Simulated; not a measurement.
# C$_{4}$H$_{12}$AlN (SMILES C[CH2][Al]([NH2])[CH2]C): what the fields show

```
atom    x (Å)    y (Å)    z (Å)
   C  -2.0239  -1.0063  -0.4050
   C  -1.4948  -0.2367   0.8099
  Al   0.0706   0.8973   0.4550
   N  -0.0738   2.6432   0.7439
   C   1.8014   0.2227  -0.1872
   C   1.8115  -1.2018  -0.7430
   H  -2.3457  -0.3319  -1.2044
   H  -2.8844  -1.6347  -0.1539
   H  -1.2616  -1.6641  -0.8314
   H  -1.2323  -0.9508   1.6018
   H  -2.2933   0.3832   1.2345
   H   0.6562   3.3204   0.5922
   H  -0.8985   3.1021   1.0955
   H   2.5053   0.2941   0.6537
   H   2.1948   0.9223  -0.9353
   H   2.8177  -1.5341  -1.0176
   H   1.1905  -1.2904  -1.6389
   H   1.4226  -1.9231  -0.0182
```

Geometry: PBE0-D4/def2-TZVP.

The calculation used RKS PBE0-D4/def2-TZVPP.

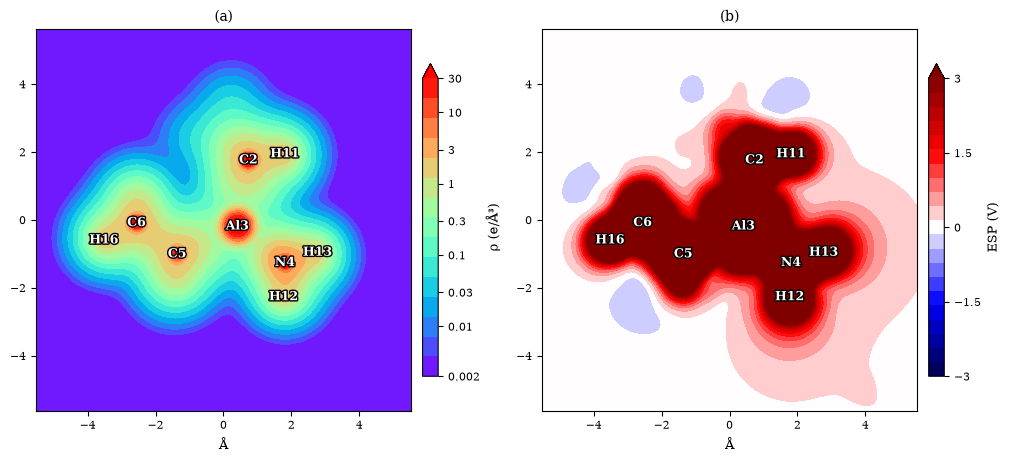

Figure 1. (a) total electron density; (b) electrostatic potential on the plane of atoms Al3, C2 and H11.

Read the bonding off the picture.

Answer.
- The plane passes through C, Al, N and H nuclei.
- C–C (1.53 Å): ρ is about 1.6 e/Å³ halfway.
- Al–N (1.78 Å): the density is about 0.86 e/Å³ at the midpoint.
- C–Al (1.97 Å): the density is about 0.72 e/Å³ at the midpoint.
- N–H (1.01 Å): ρ at the midpoint is about 2.9 e/Å³.
- C–H (1.10 Å): ρ at the midpoint is about 1.9 e/Å³.
- In this plane, outside the dense part of the molecule, the potential is most negative (−0.3 V) near H15, which lies off the plane.

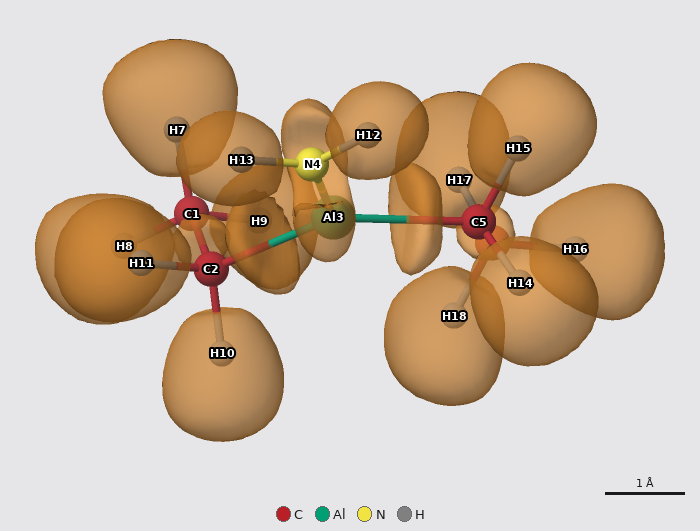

Figure 2. Isosurface of the electron localisation function at 0.85 (orange), seen from one side. Only the valence region is drawn (cores and ρ < 0.01 e/Å³ removed).

What do the ELF domains correspond to?

Answer. The surface consists of two regions between bonded Al–C atoms (shared pairs), two regions between bonded C–C atoms (shared pairs), twelve regions around hydrogen nuclei and one lobe of the valence shell of N pointing towards Al.


C–C (1.53 Å): the ELF peaks at about 0.95 between the atoms: localised, covalent bonding. Al–N (1.78 Å): the ELF peaks at about 0.90 in the valence shell of N, 0.6 Å from its nucleus, and is about 0.65 at the midpoint.

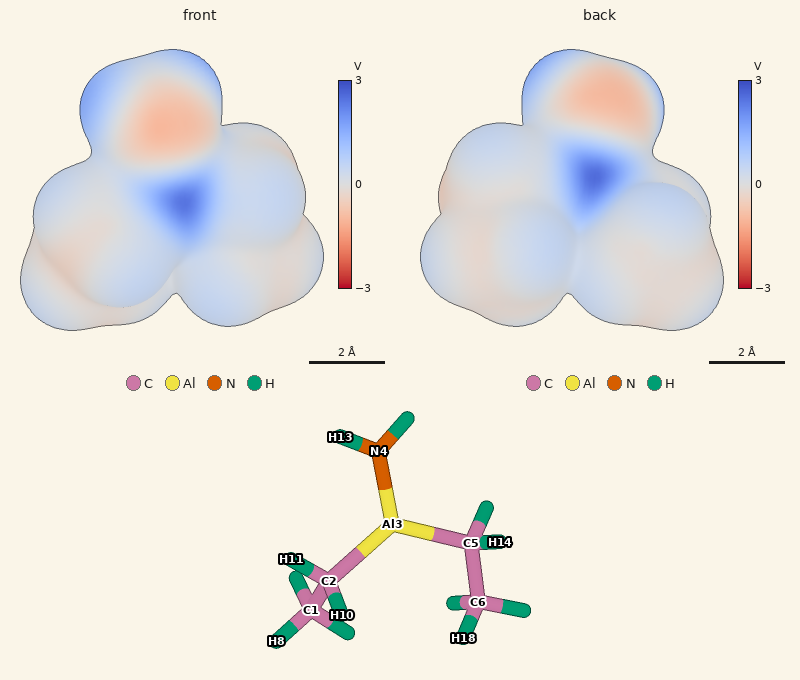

Figure 3. The molecular electrostatic potential painted on the density surface at 0.002 e/bohr³, seen from the front and from behind; red is negative and blue positive. The bare structure is drawn below in the same view.

Which sites attract a positive test charge, and which a negative one?

Answer. A positive charge is drawn to the negative regions and a negative charge to the positive ones. The most negative region (about −0.9 V) lies over N4, the most positive (about +2.4 V) over Al3.

The PBE0-D4/def2-TZVPP single point behind this (18 atoms in its input) took 3.4 s (wall time) on 4 threads of Intel Xeon 6975P-C. Launch command: `dft run in.yaml --threads 4 --pin off --events-out ev --progress --plain --max-ram 11315MiB`. The host was shared with other jobs. The program was a development build.
